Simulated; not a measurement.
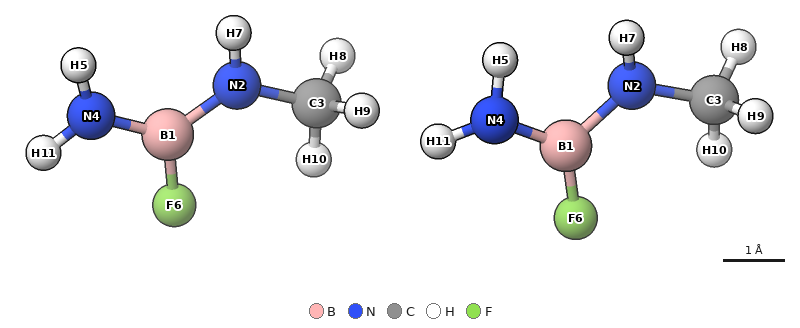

Two geometries of CH6BFN2, drawn at one scale. One is the start of a relaxation, the other its converged end. The picture is a ball-and-stick view, seen at a tilt.

Level of theory: RKS B3LYP/def2-mTZVP. Set-up: no spin polarisation; force threshold 0.03 eV/Å; at most 50 steps.

**Which one is relaxed?**

The left one is the relaxed one. The run was meant to prepare an end point of a later path (reaction) calculation, from a guessed geometry; whether the relaxed structure still is that end point isn't judged here. The energy falls by 0.316 eV in 6 accepted moves (7 points after the start). The largest force component goes from 1.9 to 0.019 eV/Å. The line search rejected the trial step at point 3 of the run, counted from 0. H5 moves most after the best rigid fit: 0.45 Å. By element the largest moves are H 0.45 Å, F 0.24 Å, B 0.19 Å, N 0.12 Å, C 0.07 Å. Some distances before and after: B1–N2 1.479 → 1.412 Å, B1–N4 1.401 → 1.415 Å, B1–F6 1.347 → 1.360 Å. Among the angles between lasting bonds that change: B1–N4–H5 107.4° → 124.7°, N2–B1–N4 114.2° → 124.5°, N4–B1–F6 124.8° → 117.2°. The run took 26 s on 2 threads of Arm Neoverse V1, on a shared host, peak memory 0.23 GiB.
